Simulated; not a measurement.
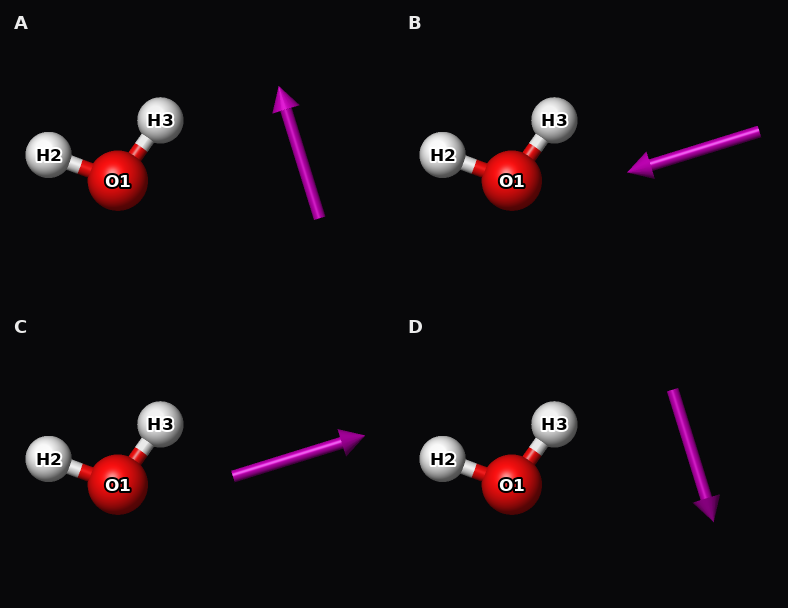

The same molecule four times, each with an arrow. The geometry was computed by an optimisation with PBE0-D4/def2-TZVP. No frequency run is at hand to confirm it as a minimum. Method: RKS PBE0-D4/def2-TZVP.

Question: Which arrow points along the dipole moment, from the negative to the positive end?

Answer: A. The dipole moment is 2.07 D; it points from the side of O1 to the side of H2, H3 (the outermost atoms at the two ends).

Time and hardware: the PBE0-D4/def2-TZVP relaxation behind this (3 atoms in its input) took 0.85 s of wall time on 2 threads of Arm Neoverse V1. The host was shared, so the time is rough. The program was a development build.
